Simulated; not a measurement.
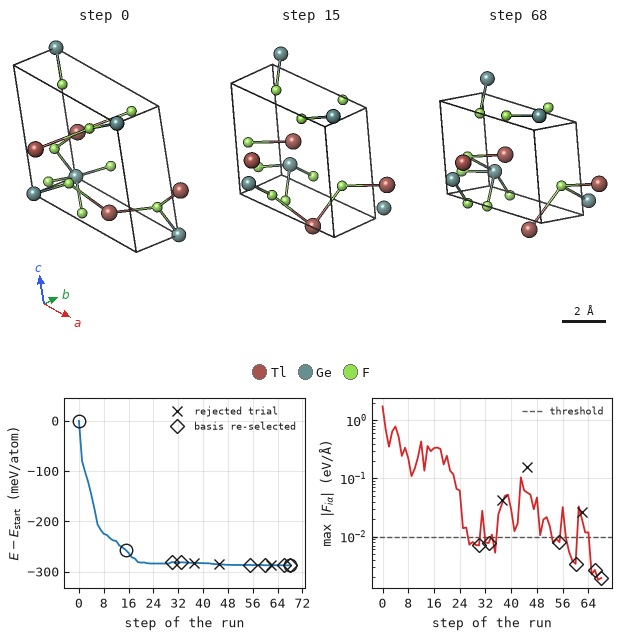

Frames of a relaxation of solid Tl2GeF4 (built on the Al2ZnS4-82 type type), marked on the history of the run. Style: ball-and-stick. Shown: the cell of the calculation, reduced to other axes, slightly off an axis. Lengths and directions refer to the drawn axes.

Case: shaken.

These are results of an electronic-structure code, DFT, PBEsol, plane waves, PAW, not measurements.

The input:
```yaml
crystal:
  lattice:
    - [-2.891869409, 2.8519230474, 5.8757283536]
    - [3.0066198819, -2.8963336775, 5.9524749231]
    - [2.9493500296, 2.9538142981, -5.8971429043]
  atoms:
    - { symbol: Tl, position: [0.4935034363, 0.5213176865, -0.0072222079] }
    - { symbol: Tl, position: [0.2658573489, 0.7863564143, 0.5882899086] }
    - { symbol: Ge, position: [-0.0050825632, -0.0230962096, -0.0396255134] }
    - { symbol: F, position: [0.1334899972, 0.0867875598, 0.423206859] }
    - { symbol: F, position: [0.6744047984, 0.7215636765, 0.5769769744] }
    - { symbol: F, position: [0.2944063397, 0.8519919252, 0.9582124055] }
    - { symbol: F, position: [0.9055551582, 0.3163202793, 0.0715620708] }
kpoints:
  mp_grid: { grid: [4, 4, 4] }
hamiltonian:
  xc: pbesol
scf:
  occupations: { method: fermi_dirac, width: 0.05 }
relax:
  f_tol: 0.01
  cell: {}
  max_steps: 120
output:
  write_density: true
  write_potential: true
  elf: true
  volumetric_format: npy
```

Command:
```bash
dft run input.yaml --threads 4 --pin off --max-ram 4608MiB --backend cpu --events-out ev --progress --plain --runs-dir out
```

What happens along the run?

Over 59 accepted moves (68 points after the start) the energy falls by 287 meV per atom. The largest force component goes from 1.7 to 0.0019 eV/Å. The pressure goes from 1.08 to 0.01 GPa. The line search rejected the trial steps at points 37, 45, 62 of the run, counted from 0. The SCF was repeated 6 times at an unchanged geometry on a basis and grid sized afresh for the cell, which shifted the energy by 3.0 meV per atom at most. Tl1 moves most relative to the cell: 1.37 Å along [1 −1 −2]. By element the largest moves are Tl 1.37 Å, F 1.33 Å, Ge 0.73 Å. Cell: a 5.806 → 4.842 Å (−16.6 %), b 5.957 → 5.847 Å (−1.8 %), c 7.143 → 5.949 Å (−16.7 %), α 113.2° → 126.8°, β 113.1° → 95.1°, γ 91.1° → 87.3°. Volume −34.3 %. Among the contacts that change: Tl1–F7 4.209 → 2.533 Å, Tl1–F7 (another image) 2.652 → 3.255 Å, Ge3–F4 2.313 → 1.844 Å, Tl2–F4 2.754 → 3.135 Å. Among the angles between lasting bonds that change: F6–Ge3–F7 123.2° → 161.0°, F5–Ge3–F6 112.6° → 81.2°, F5–Ge3–F7 109.3° → 84.8°. The space group stays P1 (No. 1). Energy changes below include the shifts from bases selected anew. From step 0 to 15: F6 moves most (1.11 Å), volume −18.7 %, energy −256 meV per atom. From step 15 to 68: F6 moves most (0.75 Å), volume −19.2 %, energy −31.1 meV per atom.

| step | E − E(0), meV/atom | largest force component, eV/Å | pressure, GPa | volume, Å³/atom | note |
| --- | --- | --- | --- | --- | --- |
| 0 | 0.00 | 1.7392 | 1.08 | 29.209 |  |
| 1 | -79.61 | 0.6863 | 0.22 | 29.090 |  |
| 2 | -101.80 | 0.3525 | -0.11 | 29.108 |  |
| 3 | -122.03 | 0.6425 | -0.93 | 28.992 |  |
| 4 | -147.46 | 0.7867 | -1.64 | 28.507 |  |
| 5 | -175.12 | 0.5241 | -1.48 | 27.557 |  |
| 6 | -205.94 | 0.2444 | -0.24 | 26.681 |  |
| 7 | -216.64 | 0.3385 | 0.74 | 26.336 |  |
| 8 | -224.57 | 0.2229 | 0.15 | 26.228 |  |
| 9 | -226.93 | 0.1099 | -0.34 | 26.248 |  |
| 10 | -233.24 | 0.1473 | 0.48 | 24.997 |  |
| 13 | -247.67 | 0.1362 | -0.03 | 24.704 |  |
| 16 | -262.69 | 0.3338 | -0.77 | 23.230 |  |
| 19 | -280.83 | 0.1745 | 0.49 | 20.916 |  |
| 22 | -282.96 | 0.1181 | 0.28 | 20.973 |  |
| 25 | -283.54 | 0.0140 | -0.03 | 21.159 |  |
| 28 | -283.58 | 0.0081 | 0.00 | 21.179 |  |
| 31 | -281.98 | 0.0279 | 0.04 | 20.740 |  |
| 34 | -281.51 | 0.0108 | 0.00 | 20.593 |  |
| 37 | -282.67 | 0.0420 | -0.05 | 20.044 | rejected |
| 41 | -283.08 | 0.0124 | -0.02 | 20.016 |  |
| 44 | -284.89 | 0.0623 | 0.16 | 19.316 |  |
| 47 | -285.95 | 0.0295 | -0.03 | 19.139 |  |
| 50 | -286.58 | 0.0197 | 0.08 | 18.999 |  |
| 53 | -286.64 | 0.0077 | 0.03 | 19.006 |  |
| 56 | -286.69 | 0.0322 | 0.20 | 18.976 |  |
| 59 | -286.60 | 0.0038 | 0.00 | 19.119 |  |
| 62 | -286.87 | 0.0269 | 0.07 | 19.213 | rejected |
| 65 | -287.06 | 0.0022 | 0.00 | 19.176 |  |
| 68 | -287.26 | 0.0019 | 0.01 | 19.185 | same geometry, new basis |

Timing: the PBEsol relaxation behind this (7 atoms in its input) took 7.2 min of wall time on 4 threads of Arm Neoverse V1, with a peak memory of 0.81 GiB. The host was shared with other jobs. The program was a development build.
